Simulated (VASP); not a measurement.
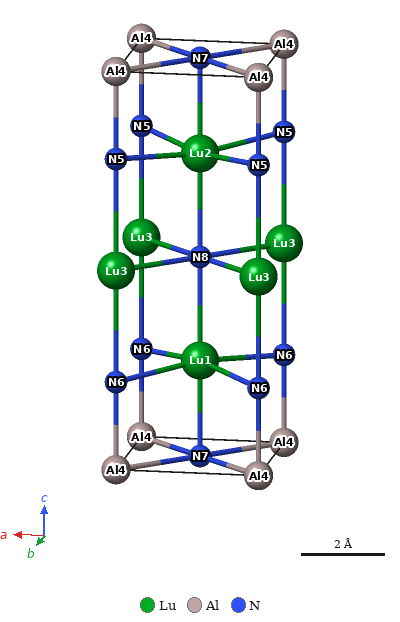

Figure 1. The input geometry (ball-and-stick view of the cell of the calculation, seen at an oblique angle; atoms are numbered from 1 in the order of the input).

## Lu₃AlN₄: geometry relaxation (part 1 of 7)

The run: geometry relaxation of Lu₃AlN₄ (8 atoms in the cell). Method and program: Kohn-Sham DFT of a periodic cell, PBE, VASP PAW PBE potentials, recommended (VASP 6.6.1).

The structure was built on a prototype by a generator; it need not be a known phase. The run did not end well.

**INCAR**
```
ALGO = Fast
EDIFF = 1E-4
EDIFFG = -0.08
ENCUT = 520
GGA = PE
IBRION = 2
ISIF = 3
ISMEAR = 0
KPAR = 4
LASPH = True
LCHARG = False
LREAL = False
LWAVE = False
NELM = 60
NSW = 24
PREC = Normal
SIGMA = 0.15
```

**KPOINTS**
```
k-points
0
Gamma
  4 4 2
```

**POSCAR**
```
Lu3AlN4
1.0
    3.5000000000      0.0000000000      0.0000000000
    0.0000000000      3.5000000000      0.0000000000
    0.0000000000      0.0000000000      9.9000000000
Lu Al N
3 1 4
Direct
    0.5000000000      0.5000000000      0.2400000000
    0.5000000000      0.5000000000      0.7600000000
    0.0000000000      0.0000000000      0.5000000000
    0.0000000000      0.0000000000      0.0000000000
    0.0000000000      0.0000000000      0.7800000000
    0.0000000000      0.0000000000      0.2200000000
    0.5000000000      0.5000000000      0.0000000000
    0.5000000000      0.5000000000      0.5000000000
```

Machine: 4 threads of Intel Xeon (Granite Rapids), 128 GiB of memory available, shared host.

Launch command:
```bash
cat potpaw_PBE.64/Lu/POTCAR potpaw_PBE.64/Al/POTCAR potpaw_PBE.64/N/POTCAR > POTCAR
mpirun -np 4 vasp_std > vasp.out
```

**OSZICAR**
```
N       E                     dE             d eps       ncg     rms          rms(c)
DAV:   1     0.104081024243E+04    0.10408E+04   -0.33998E+04  2090   0.530E+03
DAV:   2     0.150500464853E+03   -0.89031E+03   -0.84318E+03  1824   0.994E+02
DAV:   3    -0.431368877014E+02   -0.19364E+03   -0.18460E+03  1620   0.244E+02
DAV:   4    -0.678165350292E+02   -0.24680E+02   -0.24403E+02  1872   0.807E+01
DAV:   5    -0.697304866742E+02   -0.19140E+01   -0.19079E+01  2248   0.200E+01    0.198E+01
RMM:   6    -0.598973847620E+02    0.98331E+01   -0.43521E+01  1949   0.216E+01    0.898E+00
RMM:   7    -0.601560286417E+02   -0.25864E+00   -0.70828E+00  2177   0.116E+01    0.489E+00
RMM:   8    -0.601392385122E+02    0.16790E-01   -0.20009E+00  2357   0.496E+00    0.142E+00
RMM:   9    -0.601944798497E+02   -0.55241E-01   -0.79103E-01  2374   0.344E+00    0.463E-01
RMM:  10    -0.602348801671E+02   -0.40400E-01   -0.42668E-01  2508   0.197E+00    0.544E-01
RMM:  11    -0.602543572119E+02   -0.19477E-01   -0.23159E-01  2427   0.163E+00    0.289E-01
RMM:  12    -0.602701367578E+02   -0.15780E-01   -0.16429E-01  2459   0.124E+00    0.191E-01
RMM:  13    -0.602795951285E+02   -0.94584E-02   -0.10239E-01  2469   0.983E-01    0.208E-01
RMM:  14    -0.602864796610E+02   -0.68845E-02   -0.73049E-02  2340   0.760E-01    0.292E-01
RMM:  15    -0.602916331755E+02   -0.51535E-02   -0.53296E-02  2243   0.641E-01    0.423E-01
RMM:  16    -0.602944919136E+02   -0.28587E-02   -0.39304E-02  2223   0.550E-01    0.342E-01
RMM:  17    -0.602964940004E+02   -0.20021E-02   -0.27439E-02  2261   0.486E-01    0.261E-01
RMM:  18    -0.602984121151E+02   -0.19181E-02   -0.23043E-02  2205   0.421E-01    0.215E-01
RMM:  19    -0.602999028214E+02   -0.14907E-02   -0.16159E-02  1890   0.354E-01    0.248E-01
RMM:  20    -0.603010585564E+02   -0.11557E-02   -0.13880E-02  1904   0.322E-01    0.224E-01
RMM:  21    -0.603019615691E+02   -0.90301E-03   -0.99224E-03  1734   0.281E-01    0.252E-01
RMM:  22    -0.603028405676E+02   -0.87900E-03   -0.87421E-03  1715   0.262E-01    0.305E-01
RMM:  23    -0.603036367040E+02   -0.79614E-03   -0.71478E-03  1746   0.257E-01    0.376E-01
RMM:  24    -0.603041659029E+02   -0.52920E-03   -0.58357E-03  1605   0.225E-01    0.389E-01
RMM:  25    -0.603044913874E+02   -0.32548E-03   -0.45476E-03  1594   0.209E-01    0.379E-01
RMM:  26    -0.603045895387E+02   -0.98151E-04   -0.44348E-03  1875   0.233E-01    0.309E-01
RMM:  27    -0.603047851817E+02   -0.19564E-03   -0.29455E-03  1470   0.190E-01    0.290E-01
RMM:  28    -0.603049920309E+02   -0.20685E-03   -0.25457E-03  1398   0.167E-01    0.285E-01
RMM:  29    -0.603051771833E+02   -0.18515E-03   -0.20056E-03  1386   0.156E-01    0.294E-01
RMM:  30    -0.603053446652E+02   -0.16748E-03   -0.19152E-03  1410   0.147E-01    0.302E-01
RMM:  31    -0.603054533189E+02   -0.10865E-03   -0.15363E-03  1436   0.144E-01    0.294E-01
RMM:  32    -0.603055608790E+02   -0.10756E-03   -0.12820E-03  1281   0.136E-01    0.297E-01
RMM:  33    -0.603056424532E+02   -0.81574E-04   -0.10360E-03  1279   0.131E-01    0.302E-01
RMM:  34    -0.603057161744E+02   -0.73721E-04   -0.95319E-04  1220   0.127E-01
   1 F= -.60305716E+02 E0= -.60301196E+02  d E =-.603057E+02
       N       E                     dE             d eps       ncg     rms          rms(c)
DAV:   1    -0.979686902137E+03   -0.91938E+03   -0.67928E+03  2326   0.782E+02    0.277E+02
RMM:   2     0.356030391877E+04    0.45400E+04    0.69317E+03  1546   0.389E+03    0.328E+02
RMM:   3     0.492318232440E+04    0.13629E+04   -0.71508E+02  1762   0.239E+03    0.208E+02
RMM:   4     0.598101238721E+04    0.10578E+04   -0.21731E+03  2422   0.939E+02    0.765E+01
RMM:   5     0.599087633882E+04    0.98640E+01   -0.55768E+02  2543   0.505E+02    0.437E+01
RMM:   6     0.587595789045E+04   -0.11492E+03   -0.95619E+02  2573   0.426E+02    0.422E+01
RMM:   7     0.577164175510E+04   -0.10432E+03   -0.66826E+02  2572   0.390E+02    0.683E+01
RMM:   8     0.577261988684E+04    0.97813E+00   -0.29184E+02  2570   0.353E+02    0.686E+01
RMM:   9     0.579676854634E+04    0.24149E+02   -0.30816E+02  2462   0.340E+02    0.574E+01
RMM:  10     0.576468535267E+04   -0.32083E+02   -0.24325E+02  2518   0.313E+02    0.553E+01
RMM:  11     0.577297247352E+04    0.82871E+01    0.19318E+02  2553   0.299E+02    0.737E+01
RMM:  12     0.582417923492E+04    0.51207E+02    0.25728E+02  2465   0.304E+02    0.603E+01
RMM:  13     0.585064558740E+04    0.26466E+02    0.18184E+02  2535   0.308E+02    0.462E+01
RMM:  14     0.586954116863E+04    0.18896E+02    0.20319E+02  2545   0.299E+02    0.423E+01
RMM:  15     0.588311247499E+04    0.13571E+02    0.15555E+02  2555   0.299E+02    0.396E+01
RMM:  16     0.589296293021E+04    0.98505E+01    0.14897E+02  2584   0.297E+02    0.373E+01
RMM:  17     0.590167592574E+04    0.87130E+01    0.12255E+02  2513   0.300E+02    0.383E+01
RMM:  18     0.590751464596E+04    0.58387E+01    0.66172E+01  2562   0.299E+02    0.388E+01
RMM:  19     0.591621040930E+04    0.86958E+01    0.11396E+02  2580   0.295E+02    0.405E+01
RMM:  20     0.592088462124E+04    0.46742E+01    0.68855E+01  2588   0.293E+02    0.363E+01
RMM:  21     0.592999192469E+04    0.91073E+01    0.10870E+02  2526   0.292E+02    0.408E+01
RMM:  22     0.593393298907E+04    0.39411E+01    0.58013E+01  2539   0.295E+02    0.386E+01
RMM:  23     0.594103492050E+04    0.71019E+01    0.90825E+01  2571   0.294E+02    0.400E+01
RMM:  24     0.594620846612E+04    0.51735E+01    0.76390E+01  2572   0.293E+02    0.421E+01
RMM:  25     0.595375774396E+04    0.75493E+01    0.10581E+02  2533   0.290E+02    0.503E+01
RMM:  26     0.595910369057E+04    0.53459E+01    0.81961E+01  2594   0.289E+02    0.556E+01
RMM:  27     0.596576145790E+04    0.66578E+01    0.91003E+01  2557   0.288E+02    0.594E+01
RMM:  28     0.597064226910E+04    0.48808E+01    0.22233E+01  2565   0.292E+02    0.539E+01
RMM:  29     0.596984338813E+04   -0.79888E+00   -0.95354E+01  2424   0.302E+02    0.312E+01
RMM:  30     0.596165742906E+04   -0.81860E+01   -0.45246E+01  2549   0.298E+02    0.286E+01
RMM:  31     0.595844718314E+04   -0.32102E+01   -0.37921E+01  2547   0.297E+02    0.257E+01
RMM:  32     0.595499844258E+04   -0.34487E+01   -0.37875E+01  2572   0.298E+02    0.241E+01
RMM:  33     0.595311000337E+04   -0.18884E+01   -0.18617E+01  2552   0.297E+02    0.234E+01
RMM:  34     0.595028894747E+04   -0.28211E+01   -0.23869E+01  2541   0.297E+02    0.219E+01
RMM:  35     0.594797955315E+04   -0.23094E+01   -0.21308E+01  2520   0.296E+02    0.225E+01
RMM:  36     0.594651628849E+04   -0.14633E+01   -0.14695E+01  2499   0.296E+02    0.212E+01
RMM:  37     0.594231118764E+04   -0.42051E+01   -0.52177E+01  2508   0.297E+02    0.190E+01
RMM:  38     0.593459989316E+04   -0.77113E+01   -0.92508E+01  2487   0.302E+02    0.166E+01
RMM:  39     0.592840145480E+04   -0.61984E+01   -0.50645E+01  2518   0.300E+02    0.178E+01
RMM:  40     0.592302656988E+04   -0.53749E+01   -0.54042E+01  2548   0.299E+02    0.168E+01
RMM:  41     0.592034181164E+04   -0.26848E+01   -0.26811E+01  2490   0.297E+02    0.163E+01
RMM:  42     0.591665017373E+04   -0.36916E+01   -0.36795E+01  2479   0.297E+02    0.147E+01
RMM:  43     0.591331817934E+04   -0.33320E+01   -0.34833E+01  2473   0.299E+02    0.109E+01
RMM:  44     0.590826103874E+04   -0.50571E+01   -0.50214E+01  2513   0.299E+02    0.775E+00
RMM:  45     0.590503831557E+04   -0.32227E+01   -0.27641E+01  2551   0.298E+02    0.781E+00
RMM:  46     0.590212736868E+04   -0.29109E+01   -0.29000E+01  2532   0.297E+02    0.800E+00
RMM:  47     0.589899802713E+04   -0.31293E+01   -0.32777E+01  2458   0.296E+02    0.853E+00
RMM:  48     0.589755863684E+04   -0.14394E+01   -0.14140E+01  2494   0.294E+02    0.774E+00
RMM:  49     0.589657677587E+04   -0.98186E+00   -0.97060E+00  2516   0.293E+02    0.642E+00
RMM:  50     0.589713614064E+04    0.55936E+00    0.60336E+00  2546   0.291E+02    0.734E+00
RMM:  51     0.589204122740E+04   -0.50949E+01   -0.49327E+01  2488   0.290E+02    0.834E+00
RMM:  52     0.588430034380E+04   -0.77409E+01   -0.78066E+01  2514   0.289E+02    0.909E+00
RMM:  53     0.588215122380E+04   -0.21491E+01   -0.21767E+01  2540   0.287E+02    0.877E+00
RMM:  54     0.587627444560E+04   -0.58768E+01   -0.59110E+01  2558   0.286E+02    0.796E+00
RMM:  55     0.587072876363E+04   -0.55457E+01   -0.56089E+01  2476   0.285E+02    0.740E+00
RMM:  56     0.586576596197E+04   -0.49628E+01   -0.49784E+01  2452   0.284E+02    0.743E+00
RMM:  57     0.585118227898E+04   -0.14584E+02   -0.14551E+02  2498   0.284E+02    0.118E+01
RMM:  58     0.584314428316E+04   -0.80380E+01   -0.80573E+01  2516   0.282E+02    0.147E+01
RMM:  59     0.583436002597E+04   -0.87843E+01   -0.88162E+01  2508   0.279E+02    0.178E+01
RMM:  60     0.583066583762E+04   -0.36942E+01   -0.36980E+01  2523   0.278E+02
   2 F= 0.58306658E+04 E0= 0.58306708E+04  d E =0.589097E+04
       N       E                     dE             d eps       ncg     rms          rms(c)
DAV:   1    -0.721414807121E+04   -0.13049E+05   -0.10338E+05  2340   0.121E+04    0.327E+02
RMM:   2    -0.206668626824E+04    0.51475E+04   -0.41023E+03  2514   0.708E+02    0.186E+02
RMM:   3     0.624040362500E+03    0.26907E+04   -0.29807E+03  2546   0.319E+02    0.828E+01
RMM:   4     0.631470049422E+03    0.74297E+01   -0.86395E+02  2562   0.253E+02    0.614E+01
RMM:   5     0.802666781965E+03    0.17120E+03    0.68244E+02  2576   0.322E+02    0.265E+01
RMM:   6     0.820046081609E+03    0.17379E+02    0.67605E+01  2582   0.300E+02    0.199E+01
RMM:   7     0.789259383714E+03   -0.30787E+02   -0.38886E+02  2584   0.292E+02    0.116E+01
RMM:   8     0.746262897268E+03   -0.42996E+02   -0.55686E+02  2582   0.277E+02    0.112E+01
RMM:   9     0.705345450506E+03   -0.40917E+02   -0.45059E+02  2582   0.259E+02    0.189E+01
RMM:  10     0.715411679866E+03    0.10066E+02    0.14024E+02  2578   0.278E+02    0.276E+01
RMM:  11     0.682245934064E+03   -0.33166E+02   -0.42514E+02  2578   0.258E+02    0.307E+01
RMM:  12     0.680860254721E+03   -0.13857E+01   -0.41581E+01  2576   0.261E+02    0.338E+01
RMM:  13     0.651587855382E+03   -0.29272E+02   -0.40726E+02  2578   0.245E+02    0.395E+01
RMM:  14     0.647486773590E+03   -0.41011E+01    0.16938E+02  2576   0.266E+02    0.850E+01
RMM:  15     0.630539440649E+03   -0.16947E+02   -0.42830E+02  2576   0.274E+02    0.895E+01
RMM:  16     0.621258879612E+03   -0.92806E+01   -0.15496E+02  2577   0.258E+02    0.115E+02
RMM:  17     0.606165929415E+03   -0.15093E+02   -0.35758E+02  2576   0.253E+02    0.120E+02
RMM:  18     0.591180737544E+03   -0.14985E+02   -0.12596E+02  2572   0.244E+02    0.150E+02
RMM:  19     0.590506116312E+03   -0.67462E+00   -0.25330E+02  2574   0.257E+02    0.143E+02
RMM:  20     0.580892570867E+03   -0.96135E+01    0.63398E+01  2573   0.246E+02    0.164E+02
RMM:  21     0.577195027543E+03   -0.36975E+01   -0.10054E+02  2574   0.238E+02    0.172E+02
RMM:  22     0.569156531504E+03   -0.80385E+01   -0.34166E+01  2576   0.236E+02    0.186E+02
RMM:  23     0.562989413213E+03   -0.61671E+01   -0.81699E+01  2574   0.230E+02    0.197E+02
RMM:  24     0.553012702392E+03   -0.99767E+01   -0.16354E+02  2574   0.226E+02    0.216E+02
RMM:  25     0.547510933155E+03   -0.55018E+01    0.15784E+01  2573   0.229E+02    0.227E+02
RMM:  26     0.548165395111E+03    0.65446E+00   -0.29633E+02  2571   0.218E+02    0.230E+02
RMM:  27     0.545056771739E+03   -0.31086E+01   -0.47270E+01  2574   0.212E+02    0.243E+02
RMM:  28     0.546160994644E+03    0.11042E+01   -0.75709E+01  2571   0.207E+02    0.245E+02
RMM:  29     0.547776973663E+03    0.16160E+01   -0.37074E+01  2572   0.205E+02    0.248E+02
RMM:  30     0.547865577079E+03    0.88603E-01   -0.10001E+02  2573   0.205E+02    0.234E+02
RMM:  31     0.585423362140E+03    0.37558E+02   -0.24612E+02  2572   0.201E+02    0.243E+02
RMM:  32     0.586413465033E+03    0.99010E+00   -0.62123E+01  2572   0.187E+02    0.260E+02
RMM:  33     0.591423729616E+03    0.50103E+01   -0.63160E+01  2573   0.180E+02    0.261E+02
RMM:  34     0.599876102605E+03    0.84524E+01   -0.11218E+02  2574   0.180E+02    0.256E+02
RMM:  35     0.600943209698E+03    0.10671E+01   -0.96124E+01  2573   0.171E+02    0.251E+02
RMM:  36     0.595498519975E+03   -0.54447E+01   -0.53974E+00  2567   0.169E+02    0.257E+02
RMM:  37     0.613325565217E+03    0.17827E+02   -0.17398E+02  2574   0.175E+02    0.257E+02
RMM:  38     0.624881271602E+03    0.11556E+02   -0.10834E+02  2574   0.163E+02    0.265E+02
RMM:  39     0.624957072028E+03    0.75800E-01   -0.41233E+01  2574   0.158E+02    0.275E+02
RMM:  40     0.620183385806E+03   -0.47737E+01    0.96261E+00  2572   0.155E+02    0.275E+02
RMM:  41     0.640853612167E+03    0.20670E+02   -0.23178E+02  2541   0.171E+02    0.293E+02
RMM:  42     0.639498707965E+03   -0.13549E+01   -0.60809E+01  2560   0.153E+02    0.294E+02
RMM:  43     0.633783632520E+03   -0.57151E+01   -0.32309E+01  2568   0.148E+02    0.296E+02
RMM:  44     0.634889789280E+03    0.11062E+01   -0.24246E+02  2546   0.149E+02    0.268E+02
RMM:  45     0.637720805195E+03    0.28310E+01   -0.73601E+01  2559   0.129E+02    0.268E+02
RMM:  46     0.636584105837E+03   -0.11367E+01   -0.42334E+01  2570   0.124E+02    0.268E+02
RMM:  47     0.626076613865E+03   -0.10507E+02    0.11393E+02  2541   0.129E+02    0.258E+02
RMM:  48     0.624339537993E+03   -0.17371E+01   -0.42678E+01  2557   0.122E+02    0.260E+02
RMM:  49     0.628639707916E+03    0.43002E+01   -0.78611E+01  2529   0.120E+02    0.262E+02
RMM:  50     0.622902075354E+03   -0.57376E+01   -0.32677E+01  2531   0.117E+02    0.250E+02
RMM:  51     0.621111139850E+03   -0.17909E+01   -0.51751E+01  2545   0.112E+02    0.248E+02
RMM:  52     0.650538399078E+03    0.29427E+02   -0.31124E+02  2564   0.133E+02    0.284E+02
RMM:  53     0.648810005110E+03   -0.17284E+01   -0.26446E+01  2563   0.112E+02    0.286E+02
RMM:  54     0.645854340550E+03   -0.29557E+01   -0.27079E+01  2572   0.108E+02    0.287E+02
RMM:  55     0.644730784416E+03   -0.11236E+01   -0.22437E+01  2570   0.107E+02    0.289E+02
RMM:  56     0.644613535325E+03   -0.11725E+00   -0.28093E+01  2572   0.106E+02    0.290E+02
RMM:  57     0.649790265863E+03    0.51767E+01   -0.18514E+02  2566   0.120E+02    0.322E+02
RMM:  58     0.641638401859E+03   -0.81519E+01   -0.17808E+01  2566   0.115E+02    0.320E+02
RMM:  59     0.616005652087E+03   -0.25633E+02   -0.36713E+01  2567   0.129E+02    0.315E+02
RMM:  60     0.591544714485E+03   -0.24461E+02   -0.41726E+01  2573   0.136E+02
   3 F= 0.59154471E+03 E0= 0.59154893E+03  d E =0.651850E+03
       N       E                     dE             d eps       ncg     rms          rms(c)
DAV:   1    -0.133366882285E+04   -0.19497E+04   -0.18745E+04  2360   0.909E+02    0.377E+02
RMM:   2     0.261688840702E+04    0.39506E+04    0.27979E+03  1625   0.274E+03    0.187E+02
RMM:   3     0.406995808131E+04    0.14531E+04    0.33364E+03  2126   0.164E+03    0.110E+02
RMM:   4     0.484390602336E+04    0.77395E+03    0.39724E+03  2474   0.126E+03    0.652E+01
RMM:   5     0.511866065441E+04    0.27475E+03    0.29692E+03  2576   0.646E+02    0.561E+01
RMM:   6     0.527765036917E+04    0.15899E+03    0.17870E+03  2578   0.590E+02    0.599E+01
RMM:   7     0.537072501725E+04    0.93075E+02    0.15693E+03  2584   0.551E+02    0.836E+01
RMM:   8     0.564204613953E+04    0.27132E+03    0.19789E+03  2582   0.709E+02    0.125E+02
RMM:   9     0.569661974489E+04    0.54574E+02    0.10922E+03  2580   0.621E+02    0.953E+01
RMM:  10     0.577254771485E+04    0.75928E+02    0.15075E+03  2576   0.586E+02    0.144E+02
RMM:  11     0.588867095709E+04    0.11612E+03    0.16667E+03  2576   0.578E+02    0.180E+02
RMM:  12     0.604235797221E+04    0.15369E+03    0.18124E+03  2576   0.591E+02    0.223E+02
RMM:  13     0.615221187502E+04    0.10985E+03    0.17925E+03  2580   0.578E+02    0.254E+02
RMM:  14     0.626377069910E+04    0.11156E+03    0.17251E+03  2572   0.573E+02    0.291E+02
RMM:  15     0.642959712525E+04    0.16583E+03    0.16581E+03  2578   0.580E+02    0.323E+02
RMM:  16     0.654439381610E+04    0.11480E+03    0.15819E+03  2582   0.580E+02    0.345E+02
RMM:  17     0.665532638308E+04    0.11093E+03    0.15012E+03  2572   0.586E+02    0.402E+02
RMM:  18     0.678287560704E+04    0.12755E+03    0.12855E+03  2567   0.590E+02    0.425E+02
RMM:  19     0.685565276094E+04    0.72777E+02    0.10784E+03  2562   0.590E+02    0.447E+02
RMM:  20     0.692031465278E+04    0.64662E+02    0.83477E+02  2584   0.597E+02    0.472E+02
RMM:  21     0.696869696969E+04    0.48382E+02    0.63531E+02  2556   0.599E+02    0.493E+02
RMM:  22     0.701547111831E+04    0.46774E+02    0.53214E+02  2571   0.601E+02    0.528E+02
RMM:  23     0.705144948728E+04    0.35978E+02    0.44320E+02  2575   0.606E+02    0.528E+02
RMM:  24     0.708613060583E+04    0.34681E+02    0.35475E+02  2561   0.611E+02    0.564E+02
RMM:  25     0.705778525050E+04   -0.28345E+02    0.97255E+01  2550   0.612E+02    0.546E+02
RMM:  26     0.706702786215E+04    0.92426E+01    0.12559E+02  2553   0.611E+02    0.570E+02
RMM:  27     0.705843027499E+04   -0.85976E+01    0.88619E+01  2523   0.611E+02    0.554E+02
RMM:  28     0.707278827174E+04    0.14358E+02    0.10534E+02  2546   0.612E+02    0.563E+02
RMM:  29     0.713074148955E+04    0.57953E+02    0.22393E+02  2543   0.615E+02    0.578E+02
RMM:  30     0.717175853049E+04    0.41017E+02    0.22473E+02  2570   0.619E+02    0.589E+02
RMM:  31     0.717923856013E+04    0.74800E+01    0.11904E+02  2570   0.623E+02    0.585E+02
RMM:  32     0.718639678400E+04    0.71582E+01    0.88258E+01  2552   0.623E+02    0.589E+02
RMM:  33     0.719544246530E+04    0.90457E+01    0.10490E+02  2552   0.624E+02    0.581E+02
RMM:  34     0.723042259335E+04    0.34980E+02    0.20165E+02  2563   0.626E+02    0.589E+02
RMM:  35     0.724460800665E+04    0.14185E+02    0.13607E+02  2542   0.628E+02    0.597E+02
RMM:  36     0.727711150451E+04    0.32503E+02    0.18781E+02  2549   0.632E+02    0.612E+02
RMM:  37     0.729991201874E+04    0.22801E+02    0.20186E+02  2544   0.633E+02    0.611E+02
RMM:  38     0.731849277831E+04    0.18581E+02    0.15557E+02  2530   0.635E+02    0.624E+02
RMM:  39     0.734764630487E+04    0.29154E+02    0.17014E+02  2558   0.635E+02    0.620E+02
RMM:  40     0.735719445244E+04    0.95481E+01    0.11917E+02  2562   0.636E+02    0.632E+02
RMM:  41     0.735351621558E+04   -0.36782E+01    0.51179E+01  2562   0.634E+02    0.633E+02
RMM:  42     0.735822208670E+04    0.47059E+01    0.55285E+01  2553   0.633E+02    0.634E+02
RMM:  43     0.735957814358E+04    0.13561E+01    0.65139E+01  2510   0.632E+02    0.644E+02
RMM:  44     0.744658083578E+04    0.87003E+02    0.32835E+02  2572   0.639E+02    0.652E+02
RMM:  45     0.745004970665E+04    0.34689E+01    0.14717E+02  2561   0.641E+02    0.649E+02
RMM:  46     0.745449990028E+04    0.44502E+01    0.70022E+01  2562   0.641E+02    0.652E+02
```

Time and hardware: the PBE cell relaxation behind this (8 atoms in its input) lasted 15 min of wall time on 4 MPI ranks of Intel Xeon 6975P-C (Granite Rapids). The machine was shared, so the time is rough.
